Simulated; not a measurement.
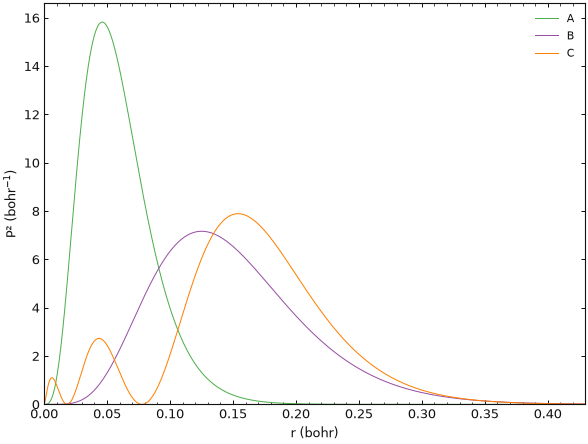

The polonium ion Po⁵⁶⁺ in the configuration [Ar] 3d10. Level of theory: scalar-relativistic Kohn-Sham, r2SCAN, spin-polarised, spherical densities, finite nucleus. Computed with the in-house radial solver.

The plot shows the radial probability densities P² of 2p, 3s and 3d.

Which curve belongs to which orbital?

A is 2p; B is 3d; C is 3s. 2p: outer maximum at 0.0461 bohr, ⟨r⟩ = 0.0595 bohr, 0 nodes, eigenvalue −17.64 keV; 3d: outer maximum at 0.125 bohr, ⟨r⟩ = 0.150 bohr, 0 nodes, eigenvalue −5775 eV; 3s: outer maximum at 0.154 bohr, ⟨r⟩ = 0.165 bohr, 2 nodes, eigenvalue −7164 eV.

The run behind this took 0.14 s (wall time) on one thread (processor not recorded).
